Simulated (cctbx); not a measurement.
# Structure factors of SiC: free atoms against the crystal

SiC, hexagonal, space group P6₃mc (No. 186), a = 3.100 Å and c = 10.151 Å. Static structure factors of the conventional cell, from a PBE density from GPAW (a 550 eV cutoff and 7 × 7 × 2 k-points), are set against those of free spherical atoms at the same places. The cell and the atoms were relaxed with PBE first.

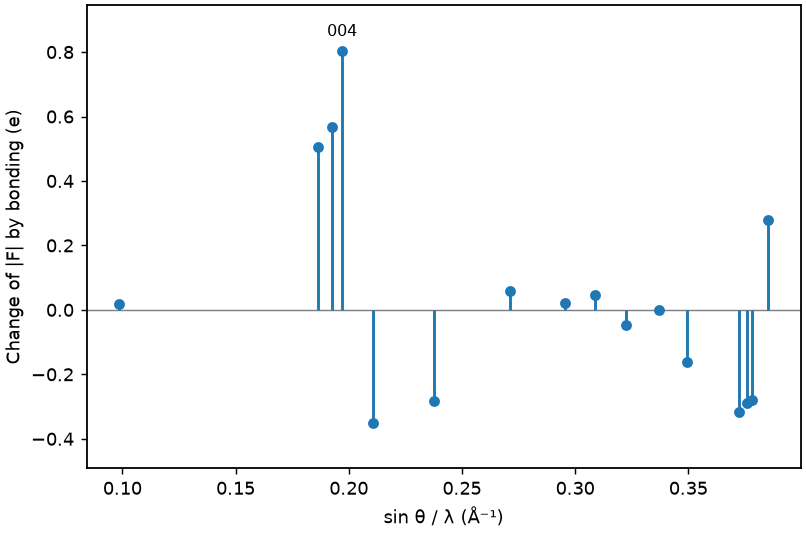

Among the reflections shown the largest change is on 004: |F| goes from 41.66 to 42.46 e, a change of +1.9 %. Past 0.24 Å⁻¹ no reflection shown changes by more than 0.32 e. The outer electrons, which bonding moves, are spread out in space, so they scatter to low angles; the compact cores rule the rest.

| reflection | d (Å) | free atoms (e) | crystal (e) | change (e) |
| --- | --- | --- | --- | --- |
| 002 | 5.075 | 0.10 | 0.11 | 0.019 |
| 100 | 2.685 | 13.72 | 14.23 | 0.505 |
| 101 | 2.596 | 20.31 | 20.88 | 0.567 |
| 004 | 2.538 | 41.66 | 42.46 | 0.804 |
| 102 | 2.373 | 22.42 | 22.07 | −0.351 |
| 103 | 2.103 | 10.95 | 10.66 | −0.283 |
| 104 | 1.844 | 8.95 | 9.01 | 0.060 |
| 006 | 1.692 | 0.17 | 0.19 | 0.021 |

Values given without a source come from calculations.

Measured cost of this study's runs, whether or not they are used above (SiC), on shared hosts:

| program | run | level | atoms | k-mesh | cutoff | hardware | wall time |
| --- | --- | --- | --- | --- | --- | --- | --- |
| GPAW | SCF and density | PBE | 8 | 7×7×2 | 550 eV | 8 MPI ranks of Arm Neoverse V2 | 7.1 s |
| cctbx | structure factors | – | – | – | – | 1 thread of Arm Neoverse V2 | 0.25 s |

Each time is that of one step. Some steps read the files of earlier runs, which need not all be listed here.
